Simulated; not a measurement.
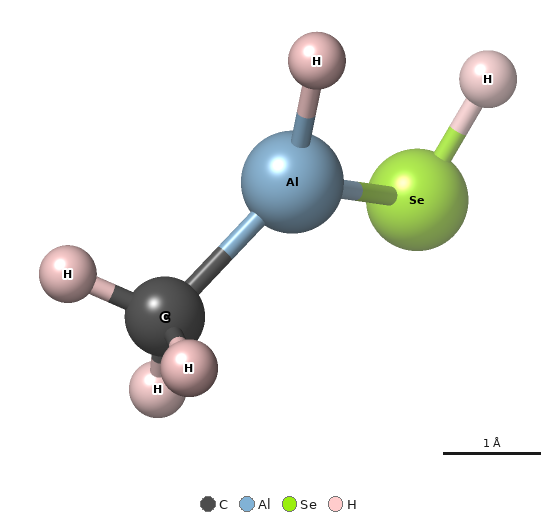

Fig. 1: The structure as given in the input (ball-and-stick view, seen at a tilt). Sticks mark near contacts.

Nudged elastic band of CH5AlSe

The run: nudged elastic band of CH5AlSe. Method and program: RKS PBE-D4/def2-SVP.

It belongs to a series of runs on one base structure; here: band between the two ends.

Input:
```yaml
crystal:
  periodic: [false, false, false]
  atoms:
    - { symbol: C, position_ang: [-0.795147, 1.049062, -0.471192] }
    - { symbol: Al, position_ang: [0.560324, -0.313191, -0.08423] }
    - { symbol: Se, position_ang: [0.128905, -1.84827, 1.624427] }
    - { symbol: H, position_ang: [-0.390715, 2.065298, -0.273054] }
    - { symbol: H, position_ang: [-1.718557, 0.928257, 0.130344] }
    - { symbol: H, position_ang: [-1.079099, 1.027735, -1.545223] }
    - { symbol: H, position_ang: [1.952232, -0.437561, -0.862572] }
    - { symbol: H, position_ang: [1.434256, -2.52843, 1.425599] }
basis:
  gaussian: { orbitals: def2-SVP }
hamiltonian:
  xc: pbe
  dispersion: d4
neb:
  order_check: false
  images: 9
  f_tol: 0.03
  max_iterations: 60
  initial_path: idpp
  final_atoms:
    - { symbol: C, position_ang: [-0.69566069, 0.8639533, -0.36400001] }
    - { symbol: Al, position_ang: [0.87816841, -0.30682291, -0.30732449] }
    - { symbol: Se, position_ang: [1.0637499, -2.05487658, 1.23178068] }
    - { symbol: H, position_ang: [-0.40964205, 1.9026836, -0.09080808] }
    - { symbol: H, position_ang: [-1.50754152, 0.54503274, 0.31962902] }
    - { symbol: H, position_ang: [-1.10973674, 0.91176001, -1.39371946] }
    - { symbol: H, position_ang: [2.13803159, -0.15847973, -1.28033842] }
    - { symbol: H, position_ang: [-0.26516991, -1.76035043, 1.82887975] }
```

Run on 1 thread of AMD EPYC (Zen 3), 189 GiB of memory available, shared host.

Run as:
```bash
dft run input.yaml --threads 1 --pin off --max-ram 2048MiB --backend cpu --events-out ev --progress --plain --runs-dir out
```

The program's output:
```
Engine: dft, x86_64-unknown-linux-gnu
Functional definition: PBE
  parameter kappa = 0.804
  parameter beta = 0.06672455060314922
  exchange = pbe_x(kappa = kappa, mu = beta*pi^2/3)
  correlation = pbe_c(beta = beta)
987 factors; their error is unknown
mean field evaluation 1: about -73032.3222 eV, gradient 5.5e1 eV
mean field evaluation 2: about -73019.2705 eV, gradient 7.9e1 eV
mean field evaluation 4: about -73040.1147 eV, gradient 4.6e0 eV
mean field evaluation 8: about -73040.1885 eV, gradient 1.2e-1 eV
mean field evaluation 16: about -73040.0686 eV, gradient 5.9e-5 eV
mean field -73040.06861128 eV, -2684.1730131278 hartree, gradient 5.9e-5 eV, S^2 0.000000; 0 other end points of the search recorded, 0 dependent functions left out
the calculation of the forces begins
reference -73040.06864681 eV, -2684.1730144337 hartree; 29, 29 occupied and 60, 60 virtual orbitals, 987 factors
987 factors; their error is unknown
mean field evaluation 32: about -73040.0661 eV, gradient 1.5e-3 eV
mean field -73040.06607061 eV, -2684.1729197599 hartree, gradient 1.2e-5 eV, S^2 0.000000; 0 other end points of the search recorded, 0 dependent functions left out
[... from here on the field's lines of each further geometry are left out, up to the last ...]
NEB iter   1: max|band force component| = 1.106e0 eV/Å  barrier→ = 0.4155 eV  barrier← = 0.4135 eV  Δτ_max = 0.1150 Å  (291 SCF iters)
NEB iter   2: max|band force component| = 2.247e-1 eV/Å  barrier→ = 0.3375 eV  barrier← = 0.3355 eV  CI = image 5  Δτ_max = 0.0708 Å  (241 SCF iters)
NEB iter   3: max|band force component| = 9.390e-2 eV/Å  barrier→ = 0.3253 eV  barrier← = 0.3233 eV  CI = image 5  Δτ_max = 0.0361 Å  (249 SCF iters)
NEB iter   4: max|band force component| = 4.416e-2 eV/Å  barrier→ = 0.3238 eV  barrier← = 0.3218 eV  CI = image 5  Δτ_max = 0.0206 Å  (250 SCF iters)
the calculation of the forces begins
reference -73040.04521150 eV, -2684.1721532017 hartree; 29, 29 occupied and 60, 60 virtual orbitals, 987 factors
987 factors; their error is unknown
mean field -73039.74637752 eV, -2684.1611712556 hartree, gradient 1.5e-5 eV, S^2 0.000000; 1 other end points of the search recorded, 0 dependent functions left out
the calculation of the forces begins
reference -73039.74641339 eV, -2684.1611725737 hartree; 29, 29 occupied and 60, 60 virtual orbitals, 987 factors
NEB iter   5: max|band force component| = 2.580e-2 eV/Å  barrier→ = 0.3235 eV  barrier← = 0.3215 eV  CI = image 5  Δτ_max = 0.0000 Å  (497 SCF iters)
```

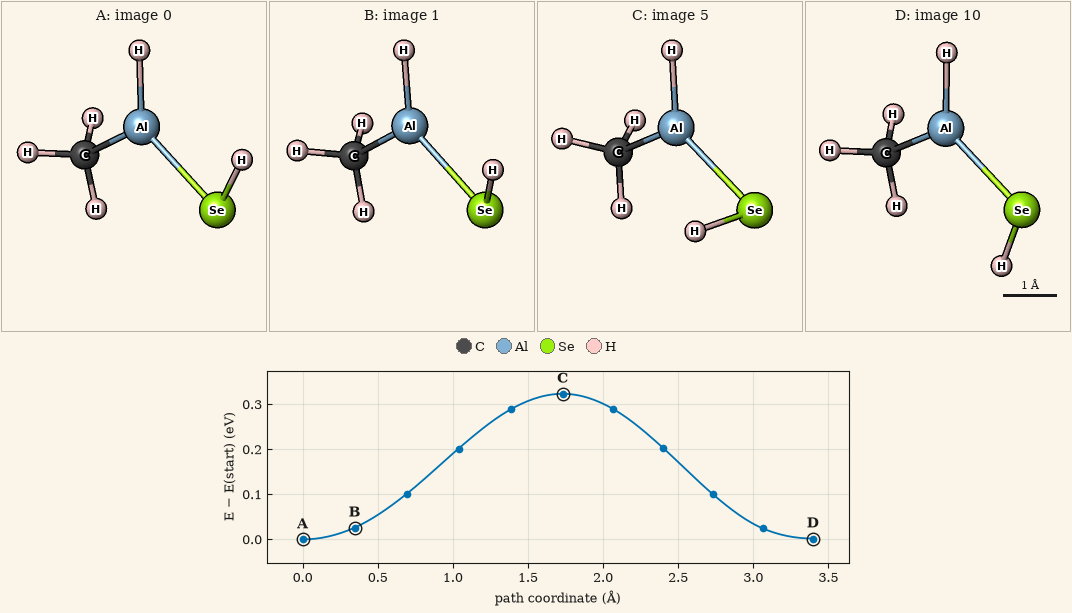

Fig. 2: Images of the last band (counted from 0; ball-and-stick, seen at a tilt) above the energy along the path; the line is a cubic interpolation that uses the forces. The highest image is number 5, 0.324 eV above the start and 0.322 eV above the end (the climbing image); the end lies 0.002 eV above the start. The path is 3.40 Å long. The band converged in 5 iterations.

```
Total energy: -73039.88302804 eV, -2684.1661930695 hartree
Atom 0 at    -0.543973     1.139841    -0.180967 Å, force    -0.011501     0.002035    -0.009578 eV/Å
Atom 1 at     0.427980    -0.539305    -0.454819 Å, force     0.005773     0.000461     0.003445 eV/Å
Atom 2 at    -0.089614    -2.488075     0.803525 Å, force     0.001700    -0.000401     0.000164 eV/Å
Atom 3 at     0.158893     1.987617    -0.029970 Å, force     0.003592    -0.000487    -0.000115 eV/Å
Atom 4 at    -1.248159     1.106658     0.673697 Å, force     0.000325     0.001070     0.001743 eV/Å
Atom 5 at    -1.128614     1.384711    -1.096109 Å, force     0.000723     0.000925     0.006849 eV/Å
Atom 6 at     1.587160    -0.627102    -1.556987 Å, force     0.001691    -0.002550    -0.001551 eV/Å
Atom 7 at     0.928525    -2.021444     1.785728 Å, force    -0.002303    -0.001054    -0.000958 eV/Å
Dipole moment:     0.013569     0.319082     0.004481 e Å
this run last wrote the band of iteration 5 to [file]
```

The last band as extended XYZ (Å, eV, eV/Å):
```
8
Properties=species:S:1:pos:R:3:forces:R:3 image=0 energy=-73040.20654
C    -0.7951    1.0491   -0.4712   -0.0027  -0.0031   0.0041
Al    0.5603   -0.3132   -0.0842    0.0100   0.0051  -0.0096
Se    0.1289   -1.8483    1.6244   -0.0078  -0.0010   0.0046
H    -0.3907    2.0653   -0.2731   -0.0001  -0.0005   0.0015
H    -1.7186    0.9283    0.1303   -0.0001   0.0041  -0.0017
H    -1.0791    1.0277   -1.5452   -0.0020  -0.0030   0.0007
H     1.9522   -0.4376   -0.8626   -0.0004  -0.0025   0.0038
H     1.4343   -2.5284    1.4256    0.0032   0.0010  -0.0035
8
Properties=species:S:1:pos:R:3:forces:R:3 image=1 energy=-73040.18035
C    -0.7655    1.0683   -0.4349   -0.0025   0.0048   0.0008
Al    0.5352   -0.3755   -0.1871   -0.0003   0.0423   0.0239
Se    0.0192   -1.9631    1.4494    0.0137   0.0412   0.0703
H    -0.2569    2.0356   -0.2271   -0.0194   0.0118  -0.0116
H    -1.6177    0.9816    0.2691   -0.0207   0.0093  -0.0231
H    -1.1694    1.1374   -1.4662    0.0107  -0.0160  -0.0161
H     1.9297   -0.4853   -0.9634    0.0036  -0.0068   0.0260
H     1.4176   -2.4562    1.5042    0.0149  -0.0865  -0.0702
8
Properties=species:S:1:pos:R:3:forces:R:3 image=2 energy=-73040.10540
C    -0.7246    1.0927   -0.3828   -0.0158   0.0132   0.0041
Al    0.4969   -0.4318   -0.2686    0.0104   0.0503   0.0217
Se   -0.0627   -2.1115    1.2690   -0.0215   0.0858   0.1183
H    -0.1325    2.0121   -0.1746   -0.0271   0.0052  -0.0174
H    -1.5190    1.0266    0.3878   -0.0351   0.0197  -0.0361
H    -1.2018    1.2396   -1.3730   -0.0005  -0.0082  -0.0358
H     1.8676   -0.5338   -1.0893    0.0197  -0.0092   0.0623
H     1.3683   -2.3511    1.5756    0.0699  -0.1567  -0.1172
8
Properties=species:S:1:pos:R:3:forces:R:3 image=3 energy=-73040.00460
C    -0.6722    1.1137   -0.3174   -0.0288   0.0192  -0.0128
Al    0.4663   -0.4763   -0.3396    0.0027   0.0254   0.0350
Se   -0.1103   -2.2573    1.0962   -0.0485   0.0942   0.1015
H    -0.0277    1.9999   -0.1221   -0.0200  -0.0002  -0.0180
H    -1.4251    1.0568    0.4943   -0.0306   0.0189  -0.0338
H    -1.1973    1.3099   -1.2748   -0.0137   0.0121  -0.0358
H     1.7895   -0.5721   -1.2381    0.0301  -0.0110   0.0804
H     1.2690   -2.2317    1.6455    0.1087  -0.1586  -0.1164
8
Properties=species:S:1:pos:R:3:forces:R:3 image=4 energy=-73039.91762
C    -0.6105    1.1296   -0.2482   -0.0269   0.0136  -0.0185
Al    0.4434   -0.5124   -0.4000   -0.0018   0.0084   0.0253
Se   -0.1195   -2.3864    0.9401   -0.0540   0.0507   0.0519
H     0.0676    1.9943   -0.0753   -0.0076  -0.0015  -0.0116
H    -1.3353    1.0835    0.5888   -0.0164   0.0120  -0.0185
H    -1.1697    1.3536   -1.1819   -0.0119   0.0152  -0.0171
H     1.6958   -0.6031   -1.3961    0.0272  -0.0085   0.0579
H     1.1205   -2.1163    1.7166    0.0915  -0.0899  -0.0693
8
Properties=species:S:1:pos:R:3:forces:R:3 image=5 energy=-73039.88299
C    -0.5440    1.1398   -0.1810   -0.0115   0.0020  -0.0096
Al    0.4280   -0.5393   -0.4548    0.0058   0.0005   0.0034
Se   -0.0896   -2.4881    0.8035    0.0017  -0.0004   0.0002
H     0.1589    1.9876   -0.0300    0.0036  -0.0005  -0.0001
H    -1.2482    1.1067    0.6737    0.0003   0.0011   0.0017
H    -1.1286    1.3847   -1.0961    0.0007   0.0009   0.0068
H     1.5872   -0.6271   -1.5570    0.0017  -0.0026  -0.0016
H     0.9285   -2.0214    1.7857   -0.0023  -0.0011  -0.0010
8
Properties=species:S:1:pos:R:3:forces:R:3 image=6 energy=-73039.91611
C    -0.4769    1.1488   -0.1218    0.0036  -0.0057   0.0052
Al    0.4182   -0.5541   -0.5050    0.0182  -0.0025  -0.0150
Se   -0.0277   -2.5537    0.6918    0.0812  -0.0350  -0.0429
H     0.2503    1.9772    0.0166    0.0114  -0.0004   0.0104
H    -1.1609    1.1252    0.7492    0.0156  -0.0105   0.0163
H    -1.0812    1.4207   -1.0178    0.0120  -0.0139   0.0229
H     1.4613   -0.6498   -1.7142   -0.0342   0.0012  -0.0636
H     0.7091   -1.9715    1.8453   -0.1079   0.0668   0.0667
8
Properties=species:S:1:pos:R:3:forces:R:3 image=7 energy=-73040.00250
C    -0.4076    1.1569   -0.0696    0.0089  -0.0083   0.0084
Al    0.4074   -0.5623   -0.5522    0.0309   0.0109  -0.0302
Se    0.0546   -2.5909    0.6017    0.1597  -0.0383  -0.0403
H     0.3512    1.9572    0.0632    0.0150  -0.0026   0.0169
H    -1.0649    1.1386    0.8218    0.0252  -0.0202   0.0231
H    -1.0299    1.4694   -0.9400    0.0144  -0.0169   0.0311
H     1.3195   -0.6744   -1.8594   -0.0638  -0.0063  -0.0927
H     0.4618   -1.9516    1.8786   -0.1903   0.0816   0.0836
8
Properties=species:S:1:pos:R:3:forces:R:3 image=8 energy=-73040.10593
C    -0.3367    1.1646   -0.0251    0.0135  -0.0161   0.0163
Al    0.3928   -0.5654   -0.5984    0.0301   0.0251  -0.0431
Se    0.1457   -2.6014    0.5401    0.1709  -0.0248  -0.0045
H     0.4612    1.9254    0.1109    0.0133  -0.0056   0.0137
H    -0.9583    1.1399    0.8916    0.0247  -0.0226   0.0175
H    -0.9759    1.5351   -0.8583    0.0032  -0.0037   0.0247
H     1.1673   -0.7054   -1.9886   -0.0647  -0.0134  -0.0738
H     0.1962   -1.9498    1.8720   -0.1910   0.0612   0.0492
8
Properties=species:S:1:pos:R:3:forces:R:3 image=9 energy=-73040.18209
C    -0.2669    1.1655    0.0119    0.0078  -0.0186   0.0119
Al    0.3721   -0.5681   -0.6517    0.0135   0.0178  -0.0241
Se    0.2275   -2.5874    0.5181    0.0932  -0.0004   0.0176
H     0.5766    1.8737    0.1599    0.0086  -0.0096   0.0046
H    -0.8441    1.1160    0.9566    0.0142  -0.0159   0.0083
H    -0.9203    1.6172   -0.7662   -0.0052   0.0050   0.0141
H     1.0212   -0.7393   -2.1018   -0.0318  -0.0106  -0.0311
H    -0.0740   -1.9348    1.8173   -0.1004   0.0323  -0.0013
8
Properties=species:S:1:pos:R:3:forces:R:3 image=10 energy=-73040.20454
C    -0.6409    0.8780   -0.4280    0.0115  -0.0045   0.0000
Al    0.8740   -0.3580   -0.2601   -0.0005   0.0019  -0.0026
Se    0.9211   -2.0432    1.3575    0.0016  -0.0011  -0.0006
H    -0.3177    1.9140   -0.1878    0.0011   0.0063   0.0009
H    -1.4916    0.6259    0.2360   -0.0059  -0.0007   0.0041
H    -1.0135    0.8989   -1.4743   -0.0046  -0.0013  -0.0054
H     2.1749   -0.3087   -1.1882   -0.0026  -0.0003   0.0036
H    -0.4142   -1.6639    1.8889   -0.0007  -0.0003   0.0001
```

Results in brief:

```tsv
quantity	value
outcome	converged
barrier, forward	0.324 eV
barrier, backward	0.322 eV
wall time	3 min
peak memory	0.14 GiB
```

Remarks:

The order of the saddle point was not checked.
